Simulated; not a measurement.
CH5AlCl2O: geometry relaxation (part 1 of 2)

- system: CH5AlCl2O
- method: RKS PBE/cc-pVDZ

The input holds or restrains some coordinates. It belongs to a series of runs on one base structure; here: pulled along the bonds that form and break, towards end A. Figures and captions count atoms from 1; the log counts them from 0 in places.

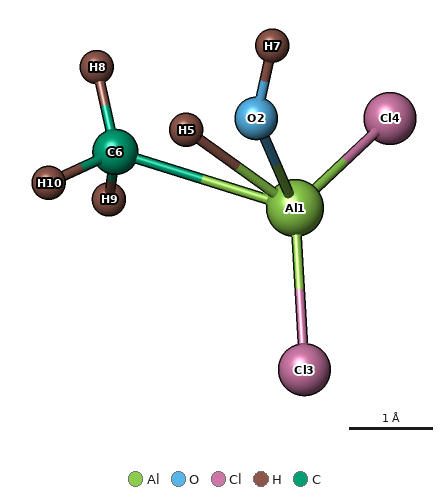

Figure 1. The structure as given in the input (ball-and-stick view, seen at a tilt; atoms are numbered from 1 in the order of the input). Sticks mark near contacts.

## Summary

- outcome: converged under the restraints of the input
- total energy: −34795.2455 eV
- mean-field energy: −34795.2455 eV
- largest force (length of the vector) at the end, held atoms and coordinates included: 1.595 eV/Å
- hardware: 2 threads of Arm Neoverse V2, 24 GiB of memory available, shared host
- wall time: 20 s (CPU time 38 s)
- peak memory: 0.17 GiB

## Input file
```yaml
crystal:
  periodic: [false, false, false]
  atoms:
    - { symbol: Al, position_ang: [-0.6259, -0.3277, -1.026] }
    - { symbol: O, position_ang: [1.0708, 1.0329, -0.9061] }
    - { symbol: Cl, position_ang: [-0.0165, -1.9875, -1.9995] }
    - { symbol: Cl, position_ang: [-2.3924, 0.656, -1.1582] }
    - { symbol: H, position_ang: [0.6118, 0.4209, 0.1233] }
    - { symbol: C, position_ang: [0.0643, -0.3473, 1.1582] }
    - { symbol: H, position_ang: [1.1434, 1.9829, -0.8665] }
    - { symbol: H, position_ang: [-0.2188, 0.4677, 1.8257] }
    - { symbol: H, position_ang: [-0.6583, -1.1485, 1.3617] }
    - { symbol: H, position_ang: [1.0217, -0.7493, 1.4873] }
basis:
  gaussian: { orbitals: cc-pVDZ }
hamiltonian:
  xc: pbe
relax:
  f_tol: 0.15
  max_steps: 25
  restrain:
    - { distance: [0, 5], at: 3.27, k: 30.0 }
    - { distance: [4, 1], at: 2.27, k: 30.0 }
    - { distance: [0, 1], at: 1.87, k: 30.0 }
    - { distance: [4, 5], at: 1.07, k: 30.0 }
output:
  orbitals: {}
```

Launched with:
```bash
dft run input.yaml --threads 2 --pin off --max-ram 3072MiB --backend cpu --events-out ev --progress --plain --runs-dir out
```

## Output
```
The last accepted step is kept in [file] (removed where the run ends without a failure and the disk answers)
Engine: dft, aarch64-unknown-linux-gnu
Functional definition: PBE
  parameter kappa = 0.804
  parameter beta = 0.06672455060314922
  exchange = pbe_x(kappa = kappa, mu = beta*pi^2/3)
  correlation = pbe_c(beta = beta)
1386 factors; their error is unknown
mean field evaluation 1: about -34783.1068 eV, gradient 7.0e1 eV
mean field evaluation 2: about -34735.9386 eV, gradient 1.5e2 eV
mean field evaluation 4: about -34793.2194 eV, gradient 1.3e1 eV
mean field evaluation 8: about -34793.5733 eV, gradient 3.1e-1 eV
mean field evaluation 16: about -34793.4938 eV, gradient 1.5e-4 eV
mean field -34793.49376595 eV, -1278.6373120215 hartree, gradient 2.2e-5 eV, S^2 0.000000; 0 other end points of the search recorded, 0 dependent functions left out
the calculation of the forces begins
reference -34793.49380731 eV, -1278.6373135416 hartree; 33, 33 occupied and 74, 74 virtual orbitals, 1386 factors
relax step   1: F+E_penalty+E_count = -34793.49376595 eV  Δ(F+E_penalty+E_count) = +0.000e0 eV  max|allowed force component| = 2.943e0 eV/Å  E_restraint = 32.07181586 eV  max|allowed force component, restraints' pulls added| = 3.129e1 eV/Å  Δτ_max = 0.0000 Å  (27 SCF iters, accepted)
  distance Al 0 - C 5 = 2.2907 Å
  distance H 4 - O 1 = 1.2825 Å
  distance Al 0 - O 1 = 2.1782 Å
  distance H 4 - C 5 = 1.4003 Å
these checks for a lower state are left out or cut short: starts, cluster_reference, orbital_swaps, neighbouring_geometries, increment
1386 factors; their error is unknown
mean field -34793.45350509 eV, -1278.6358324622 hartree, gradient 1.7e-5 eV, S^2 0.000000; 0 other end points of the search recorded, 0 dependent functions left out
the calculation of the forces begins
reference -34793.45354726 eV, -1278.6358340118 hartree; 33, 33 occupied and 74, 74 virtual orbitals, 1386 factors
relax step   2: F+E_penalty+E_count = -34793.45350509 eV  Δ(F+E_penalty+E_count) = +4.026e-2 eV  max|allowed force component| = 3.487e0 eV/Å  E_restraint = 15.94286562 eV  max|allowed force component, restraints' pulls added| = 2.277e1 eV/Å  Δτ_max = 0.1949 Å  (35 SCF iters, accepted)
  distance Al 0 - C 5 = 2.5779 Å
  distance H 4 - O 1 = 1.5738 Å
  distance Al 0 - O 1 = 2.1102 Å
  distance H 4 - C 5 = 1.2737 Å
these checks for a lower state are left out or cut short: starts, cluster_reference, orbital_swaps, neighbouring_geometries, increment
1386 factors; their error is unknown
mean field evaluation 32: about -34793.8491 eV, gradient 4.4e-4 eV
mean field -34793.84909090 eV, -1278.6503699728 hartree, gradient 1.9e-5 eV, S^2 0.000000; 0 other end points of the search recorded, 0 dependent functions left out
the calculation of the forces begins
reference -34793.84913330 eV, -1278.6503715307 hartree; 33, 33 occupied and 74, 74 virtual orbitals, 1386 factors
relax step   3: F+E_penalty+E_count = -34793.84909090 eV  Δ(F+E_penalty+E_count) = -3.956e-1 eV  max|allowed force component| = 3.480e0 eV/Å  E_restraint = 5.64339811 eV  max|allowed force component, restraints' pulls added| = 1.164e1 eV/Å  Δτ_max = 0.1949 Å  (33 SCF iters, accepted)
  distance Al 0 - C 5 = 2.8176 Å
  distance H 4 - O 1 = 1.8897 Å
  distance Al 0 - O 1 = 2.0126 Å
  distance H 4 - C 5 = 1.1510 Å
these checks for a lower state are left out or cut short: starts, cluster_reference, orbital_swaps, neighbouring_geometries, increment
1386 factors; their error is unknown
mean field -34794.31722367 eV, -1278.6675735347 hartree, gradient 8.9e-6 eV, S^2 0.000000; 0 other end points of the search recorded, 0 dependent functions left out
the calculation of the forces begins
reference -34794.31726587 eV, -1278.6675750855 hartree; 33, 33 occupied and 74, 74 virtual orbitals, 1386 factors
relax step   4: F+E_penalty+E_count = -34794.31722367 eV  Δ(F+E_penalty+E_count) = -4.681e-1 eV  max|allowed force component| = 2.498e0 eV/Å  E_restraint = 0.93320871 eV  max|allowed force component, restraints' pulls added| = 5.150e0 eV/Å  Δτ_max = 0.1949 Å  (34 SCF iters, accepted)
  distance Al 0 - C 5 = 3.0578 Å
  distance H 4 - O 1 = 2.1418 Å
  distance Al 0 - O 1 = 1.8905 Å
  distance H 4 - C 5 = 1.0884 Å
these checks for a lower state are left out or cut short: starts, cluster_reference, orbital_swaps, neighbouring_geometries, increment
1386 factors; their error is unknown
mean field -34795.03374488 eV, -1278.6939052035 hartree, gradient 2.1e-5 eV, S^2 0.000000; 0 other end points of the search recorded, 0 dependent functions left out
the calculation of the forces begins
reference -34795.03378757 eV, -1278.6939067723 hartree; 33, 33 occupied and 74, 74 virtual orbitals, 1386 factors
relax step   5: F+E_penalty+E_count = -34795.03374488 eV  Δ(F+E_penalty+E_count) = -7.165e-1 eV  max|allowed force component| = 1.235e0 eV/Å  E_restraint = 0.08324454 eV  max|allowed force component, restraints' pulls added| = 8.378e-1 eV/Å  Δτ_max = 0.1944 Å  (28 SCF iters, accepted)
  distance Al 0 - C 5 = 3.2410 Å
  distance H 4 - O 1 = 2.2765 Å
  distance Al 0 - O 1 = 1.8042 Å
  distance H 4 - C 5 = 1.0883 Å
these checks for a lower state are left out or cut short: starts, cluster_reference, orbital_swaps, neighbouring_geometries, increment
1386 factors; their error is unknown
mean field -34795.21343448 eV, -1278.7005086743 hartree, gradient 2.4e-5 eV, S^2 0.000000; 0 other end points of the search recorded, 0 dependent functions left out
the calculation of the forces begins
reference -34795.21347796 eV, -1278.7005102722 hartree; 33, 33 occupied and 74, 74 virtual orbitals, 1386 factors
relax step   6: F+E_penalty+E_count = -34795.21343448 eV  Δ(F+E_penalty+E_count) = -1.797e-1 eV  max|allowed force component| = 1.173e0 eV/Å  E_restraint = 0.07058523 eV  max|allowed force component, restraints' pulls added| = 5.412e-1 eV/Å  Δτ_max = 0.1944 Å  (27 SCF iters, accepted)
  distance Al 0 - C 5 = 3.2624 Å
  distance H 4 - O 1 = 2.2848 Å
  distance Al 0 - O 1 = 1.8103 Å
  distance H 4 - C 5 = 1.0995 Å
these checks for a lower state are left out or cut short: starts, cluster_reference, orbital_swaps, neighbouring_geometries, increment
1386 factors; their error is unknown
mean field -34795.23858455 eV, -1278.7014329223 hartree, gradient 1.0e-5 eV, S^2 0.000000; 0 other end points of the search recorded, 0 dependent functions left out
the calculation of the forces begins
reference -34795.23862766 eV, -1278.7014345066 hartree; 33, 33 occupied and 74, 74 virtual orbitals, 1386 factors
relax step   7: F+E_penalty+E_count = -34795.23858455 eV  Δ(F+E_penalty+E_count) = -2.515e-2 eV  max|allowed force component| = 1.251e0 eV/Å  E_restraint = 0.07424206 eV  max|allowed force component, restraints' pulls added| = 7.958e-1 eV/Å  Δτ_max = 0.1913 Å  (28 SCF iters, accepted)
  distance Al 0 - C 5 = 3.2748 Å
  distance H 4 - O 1 = 2.2897 Å
  distance Al 0 - O 1 = 1.8147 Å
  distance H 4 - C 5 = 1.1084 Å
these checks for a lower state are left out or cut short: starts, cluster_reference, orbital_swaps, neighbouring_geometries, increment
1386 factors; their error is unknown
mean field evaluation 64: about -34795.1027 eV, gradient 7.5e0 eV
mean field -34795.22504338 eV, -1278.7009352937 hartree, gradient 1.3e-5 eV, S^2 0.000000; 0 other end points of the search recorded, 0 dependent functions left out
the calculation of the forces begins
reference -34795.22508617 eV, -1278.7009368660 hartree; 33, 33 occupied and 74, 74 virtual orbitals, 1386 factors
relax step   8: F+E_penalty+E_count = -34795.22504338 eV  Δ(F+E_penalty+E_count) = +1.354e-2 eV  max|allowed force component| = 1.220e0 eV/Å  E_restraint = 0.04868884 eV  max|allowed force component, restraints' pulls added| = 6.832e-1 eV/Å  Δτ_max = 0.1772 Å  (28 SCF iters, accepted)
  distance Al 0 - C 5 = 3.2657 Å
  distance H 4 - O 1 = 2.2766 Å
  distance Al 0 - O 1 = 1.8178 Å
  distance H 4 - C 5 = 1.0914 Å
these checks for a lower state are left out or cut short: starts, cluster_reference, orbital_swaps, neighbouring_geometries, increment
1386 factors; their error is unknown
mean field -34795.24544820 eV, -1278.7016851568 hartree, gradient 1.2e-5 eV, S^2 0.000000; 0 other end points of the search recorded, 0 dependent functions left out
the calculation of the forces begins
reference -34795.24549093 eV, -1278.7016867271 hartree; 33, 33 occupied and 74, 74 virtual orbitals, 1386 factors
relax step   9: F+E_penalty+E_count = -34795.24544820 eV  Δ(F+E_penalty+E_count) = -2.040e-2 eV  max|allowed force component| = 1.233e0 eV/Å  E_restraint = 0.04970924 eV  max|allowed force component, restraints' pulls added| = 1.041e-1 eV/Å  Δτ_max = 0.0590 Å  (28 SCF iters, accepted)
  distance Al 0 - C 5 = 3.2660 Å
  distance H 4 - O 1 = 2.2776 Å
  distance Al 0 - O 1 = 1.8178 Å
  distance H 4 - C 5 = 1.0927 Å
1386 factors; their error is unknown
mean field evaluation 96: about -34795.2454 eV, gradient 1.0e-4 eV
```

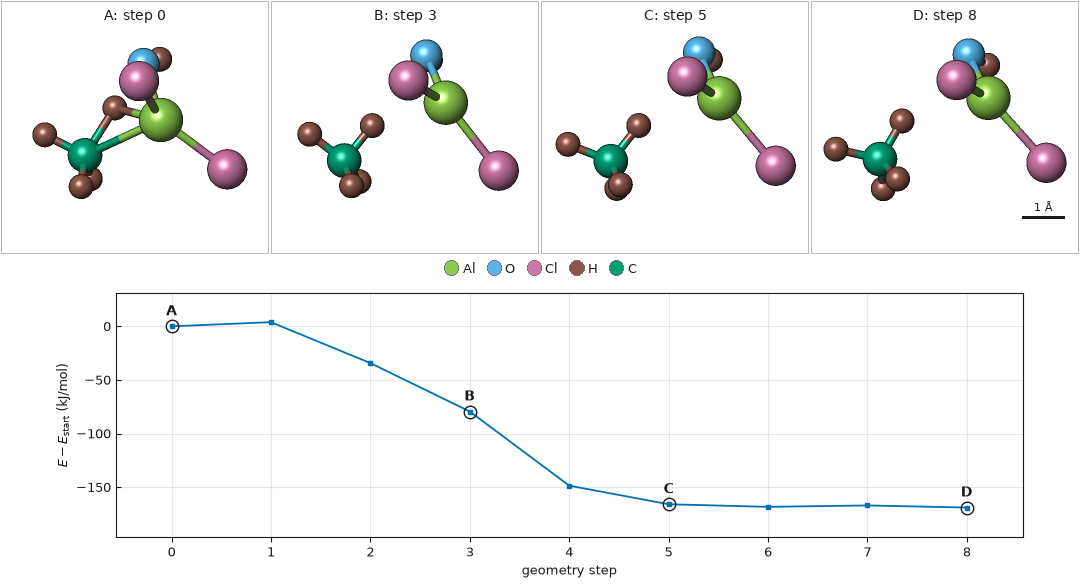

Figure 2. Frames of the restrained relaxation (ball-and-stick view, seen at a tilt) above the curves, on which the letters mark them (the first geometry is step 0 here and step 1 in the log).

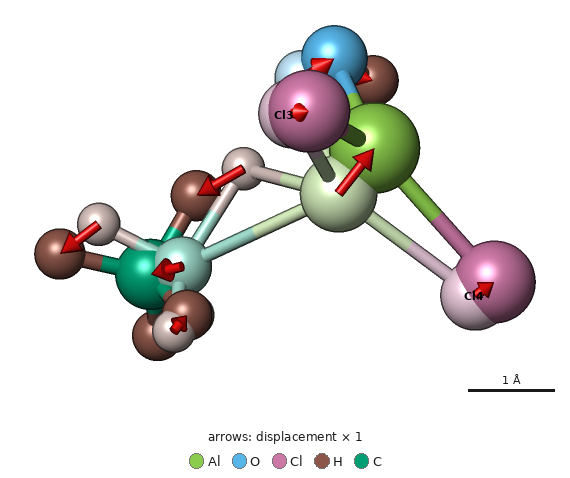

Figure 3. Start (faint) and end (solid) with the displacements as red arrows, at true length (ball-and-stick view, seen at a tilt). The two geometries are laid on each other by the best rigid fit. The atom that moves furthest after the best rigid fit is Al1 (0.68 Å). By element the largest moves are Al 0.68 Å, H 0.65 Å, O 0.48 Å, C 0.44 Å, Cl 0.28 Å. Among the contacts that change: Al1–C6 2.291 → 3.266 Å, Al1–H5 1.847 → 2.645 Å, Al1–O2 2.178 → 1.818 Å, H5–C6 1.400 → 1.093 Å. New bonds form: H5–C6 (1.40 → 1.09 Å). Bonds break: Al1–C6 (2.29 → 3.27 Å). Among the angles that change: H5–C6–H9 142.6° → 111.4°, Al1–O2–H7 133.1° → 112.6°, H5–C6–H10 94.7° → 109.1°. Over 8 geometry steps the energy falls by 169.0 kJ/mol. The largest force component goes from 2.9 to 1.2 eV/Å. (Atoms are counted from 1 in the order of the input.)
